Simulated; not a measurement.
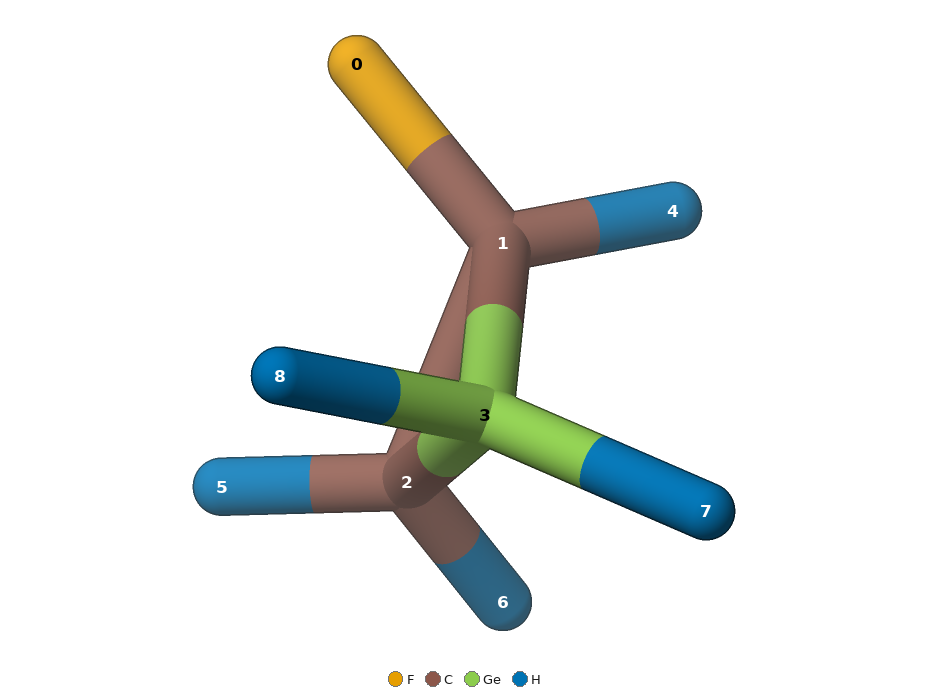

Starting geometry of the run. Atoms are numbered from 0, in the order of the input.

Input file:

```yaml
crystal:
  periodic: [false, false, false]
  atoms:
    - {symbol: F, position_ang: [0.576071, -0.299954, -1.963816]}
    - {symbol: C, position_ang: [0.026402, 0.347006, -0.891234]}
    - {symbol: C, position_ang: [0.834020, 0.335546, 0.380382]}
    - {symbol: Ge, position_ang: [-0.871736, -0.611664, 0.555887]}
    - {symbol: H, position_ang: [-0.390617, 1.305055, -1.191644]}
    - {symbol: H, position_ang: [1.687205, -0.336037, 0.359509]}
    - {symbol: H, position_ang: [1.038913, 1.283487, 0.866307]}
    - {symbol: H, position_ang: [-2.044225, 0.058140, 1.260457]}
    - {symbol: H, position_ang: [-0.767531, -2.127878, 0.607152]}
basis:
  gaussian: {orbitals: "6-31G*"}
magnetization: {spin_polarized: true, initial_magnetization: 0}
hamiltonian: {xc: {name: PBE}}
md: {timestep: 0.5 fs, n_steps: 50, ensemble: nvt_langevin, temperature: 300, initial_velocities: maxwell_boltzmann, friction: 0.01, seed: 628}
```

Command:

```sh
dft run in.yaml --threads 4 --pin off --events-out ev --progress --plain --max-ram 10444MiB
```

Output (its end):

```
mean field -61366.73208962 eV, -2255.1858084284 hartree, gradient 3.0e-5 eV, S^2 0.000000; 1 other end points of the search recorded, 0 dependent functions left out
the calculation of the forces begins
reference -61366.73212360 eV, -2255.1858096772 hartree; 29, 29 occupied and 61, 61 virtual orbitals, 1041 factors
md step    50: t =    25.00 fs  T =   163.6 K  F+E_penalty+E_count = -61366.73208962 eV  E_kin = 0.190340 eV  (34 SCF iters)
Total energy: -61366.73212360 eV, -2255.1858096772 hartree
Atom 0 at     0.502486    -0.305596    -1.970841 Å, force     0.141804     0.122684     0.153591 eV/Å
Atom 1 at     0.085696     0.411663    -0.861961 Å, force    -0.060763     0.849903     0.245666 eV/Å
Atom 2 at     0.950209     0.332507     0.399726 Å, force    -0.861534    -1.146381    -0.329909 eV/Å
Atom 3 at    -0.910131    -0.615147     0.562838 Å, force     0.785792     1.183459    -0.247409 eV/Å
Atom 4 at    -0.174794     1.478618    -1.151635 Å, force    -0.062349    -1.040063     0.214680 eV/Å
Atom 5 at     1.779763    -0.402831     0.400023 Å, force    -0.261970     0.371241    -0.004157 eV/Å
Atom 6 at     1.121627     1.264112     0.942768 Å, force     0.087840     0.042804     0.047066 eV/Å
Atom 7 at    -2.059430     0.084523     1.385000 Å, force     0.386793    -0.384565    -0.251695 eV/Å
Atom 8 at    -0.755156    -2.127175     0.322624 Å, force    -0.155613     0.000917     0.172168 eV/Å
Dipole moment:    -0.039111     0.140069     0.229214 e Å
```

The calculation finished and met its thresholds.

The calculation behind this (9 atoms in its input) took 69 s on 4 threads of Arm Neoverse V2. The host was shared, and the program was a development build.
